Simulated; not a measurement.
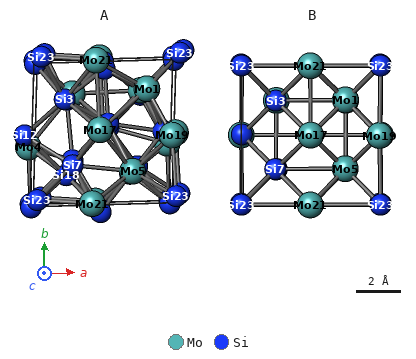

Two geometries of a crystal of Si2Mo (a generated structure, set up in P1) (coarse preliminary run), drawn at one scale. One is the start of a relaxation, the other its converged end. Style: ball-and-stick. Shown: the cell of the calculation, along the c axis.

The calculation used an electronic-structure code, DFT PBE, scalar-relativistic, plane waves, PAW. (plane-wave cutoff 420 eV; k-point mesh 2 × 2 × 2; occupations gaussian; smearing width 0.1 eV; mesh shifted by (0.5, 0.5, 0.5); no spin polarisation; cell and atoms relaxed; force threshold 0.04 eV/Å; at most 50 steps)

Q: Which one is relaxed?

A: Structure A is the relaxed one. Case: Mo and Si exchanged on 3 pairs of sites drawn at random in a supercell of the crystal. The largest move relative to the cell is that of a Mo atom, 0.69 Å roughly along [−1 −3 1]. By element the largest moves are Mo 0.69 Å, Si 0.52 Å. Cell: a 6.434 → 6.422 Å (−0.2 %), b 6.434 → 6.634 Å (+3.1 %), c 7.873 → 8.158 Å (+3.6 %), α 90.0° → 91.7°, β 90.0° → 92.2°, γ 90.0° → 86.7°. Volume +6.4 %. Some distances before and after: Mo–Si 3.231 → 4.022 Å, Mo–Mo 2.621 → 3.381 Å, Si–Si 2.591 → 3.343 Å, Si–Si 2.654 → 3.379 Å. Among the angles between lasting bonds that change: Mo–Si–Mo 72.9° → 94.7°, Mo–Si–Mo 103.4° → 123.6°, Mo–Si–Mo 121.3° → 140.6°. The space group stays P1 (No. 1). After 13 accepted moves (16 points after the start) the energy has fallen by 5.785 eV per cell of the calculation. Largest force component: 2.5 eV/Å at the start, 0.014 eV/Å at the end. The pressure goes from 10.42 to 0.01 GPa. The line search rejected the trial steps at points 6, 10 of the run. At 1 point the geometry stayed and the basis and grid were re-selected for the new cell (energy shift of 8.3 meV per cell of the calculation at most each time).

Timing: the PBE cell relaxation behind this (24 atoms in its input) took 82 s (wall time) on 4 threads of Intel Xeon Platinum 8259CL (Skylake/Cascade Lake), with a peak memory of 1.1 GiB. Command: `dft run input.yaml --threads 4 --pin off --max-ram 9216MiB --backend cpu --events-out ev --progress --plain --runs-dir out`. The host was shared, and the program was a development build.
